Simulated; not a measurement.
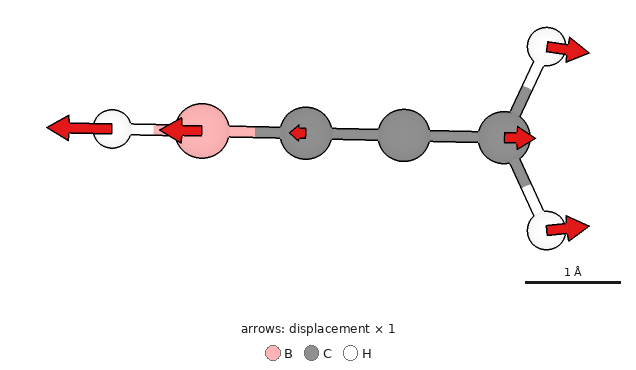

A relaxation of C3H3B. The starting structure is drawn; red arrows show the displacements, at their true length. The two geometries are superimposed by the best rigid fit.

A ball-and-stick model, seen from a free direction.



Theory: RKS PBE-D4/def2-SVP. (force threshold 0.03 eV/Å; at most 250 steps)

Which element moves most?

Answer. Hydrogen: up to 0.70 Å, against 0.46 Å for boron.

Describe the change and its energy.

Answer. The energy falls by 12.921 eV in 6 geometry steps. The largest force component goes from 35 to 0.0052 eV/Å. An H atom moves most after the best rigid fit: 0.70 Å. By element the largest moves are H 0.70 Å, B 0.46 Å, C 0.34 Å. Among the contacts that change: B–C 2.133 → 2.671 Å, C–C 2.093 → 2.620 Å, B–C 1.098 → 1.375 Å, C–C 1.058 → 1.324 Å. Bond angles that change, for instance: H–C–H 131.9° → 118.0°, C–C–H 114.0° → 121.0°.

The run behind this (7 atoms in its input) needed 5.5 s on 2 threads of Arm Neoverse V2. Command: `dft run in.yaml --threads 2 --pin off --events-out ev --progress --plain --max-ram 4352MiB`. The host was shared, so the time is rough. The program was a development build.
